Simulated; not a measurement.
# Layer-resolved density of states of Se/Fe(100)

The density of states of Se/Fe(100), projected onto the atoms of each layer (LDA, 5 × 5 k-points in the plane). Symbols along the top name the layers, the dashed line is the Fermi level. The brightest or darkest 1 % of values share one colour.

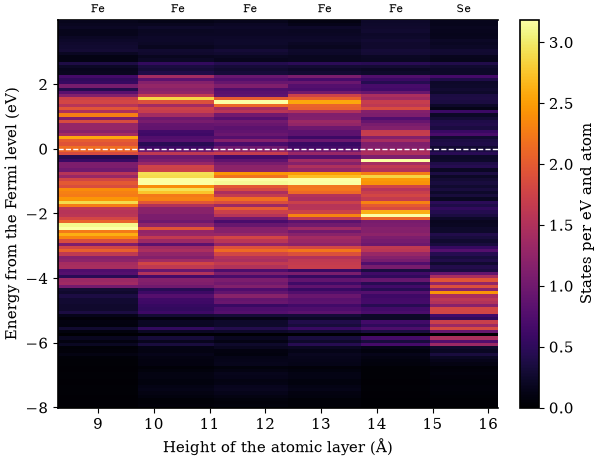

The filled Se states in this window gather around −4.4 eV: 46 % of them lie within 0.75 eV of it. Within 1 eV of the Fermi level the Fe layer at 14.3 Å has the most states, 1.58 per eV and atom, and the Se layer at 15.6 Å the fewest, 0.36. There is one Se atom to 16.5 Å² of surface. Se sits on the upper face alone, in hollows; whether it would rather sit elsewhere isn't told here. The lower face is bare.

Values given without a source come from calculations.

The run (relaxation of atoms and DOS, LDA, spin-polarised, Fe10Se, 22 atoms, k-mesh 5×5×1, cutoff 420 eV) took 14 min on 4 threads of Arm Neoverse V1, shared host.
